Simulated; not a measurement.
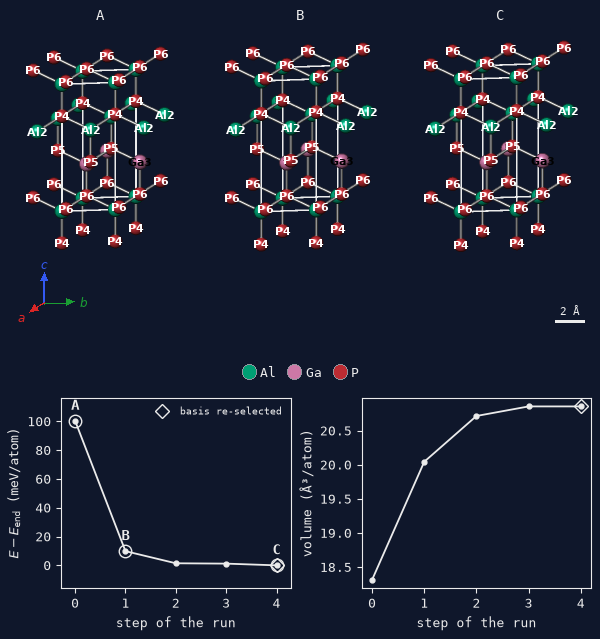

Frames of a relaxation of a crystal of Al₂GaP₃ (a generated structure, set up in P3m1) (coarse preliminary run), marked on the history of the run. A ball-and-stick model of the cell of the calculation, seen slightly off an axis.

Computed with DFT PBE, scalar-relativistic, plane waves, PAW.

The input:
```yaml
crystal:
  lattice:
    - [3.7277646, 0.0, 0.0]
    - [-1.8638823, 3.22833885, 0.0]
    - [0.0, 0.0, 9.13112116]
  atoms:
    - { symbol: Al, position: [0.0, 0.0, 0.0] }
    - { symbol: Al, position: [0.33333333, 0.66666667, 0.66666667] }
    - { symbol: Ga, position: [0.66666667, 0.33333333, 0.33333333] }
    - { symbol: P, position: [0.0, 0.0, 0.75] }
    - { symbol: P, position: [0.33333333, 0.66666667, 0.41666667] }
    - { symbol: P, position: [0.66666667, 0.33333333, 0.08333333] }
basis:
  ecutwfc: 420
kpoints:
  mp_grid: { grid: [6, 6, 2] }
hamiltonian:
  xc: pbe
scf:
  occupations: { method: gaussian, width: 0.1 }
  lower_state_search: "off"
output:
  forces: true
  stress: true
  eigenvalues: true
relax:
  adjacent_minimum: "off"
  f_tol: 0.04
  max_steps: 70
  cell: { stress_tol: 0.4 }
```

Run as
```bash
dft run input.yaml --threads 1 --pin off --max-ram 2560MiB --backend cpu --events-out ev --progress --plain --runs-dir out
```

### What happens along the run?

P6 moves most relative to the cell: 0.006 Å along −c. Largest moves by element: P 0.006 Å, Al 0.002 Å, Ga 0.001 Å. The volume changes by +13.9 %, with a = b 3.728 → 3.895 Å (+4.5 %), c 9.131 → 9.526 Å (+4.3 %). Among the contacts that change: Ga3–P5 2.283 → 2.386 Å, Al1–P4 2.283 → 2.386 Å, Al1–P6 2.283 → 2.382 Å. The space group stays P3m1 (No. 156). The energy falls by 100 meV per atom in 3 accepted moves (4 points after the start). The largest force component goes from 0.044 to 0.0041 eV/Å. The pressure goes from 14.01 to 0.12 GPa. At 1 point the geometry stayed and the basis and grid were re-selected for the new cell (energy shift of 1.2 meV per atom at most each time). The run took 11 s on 1 thread of Intel(R) Xeon(R) 6975P-C (Granite Rapids) (shared host), peak memory 0.41 GiB. Energy changes below include the shifts from bases selected anew. From step 0 to 1: volume +9.4 %, energy −90.5 meV per atom. From step 1 to 4: volume +4.0 %, energy −9.9 meV per atom.

```csv
step,"E − E(0), meV/atom","largest force component, eV/Å","pressure, GPa","volume, Å³/atom",note
0,0.00,0.0439,14.01,18.315,
1,-90.51,0.0399,3.57,20.045,
2,-98.93,0.0067,0.60,20.716,
3,-99.18,0.0043,0.03,20.856,
4,-100.37,0.0041,0.12,20.856,"same geometry, new basis"
```
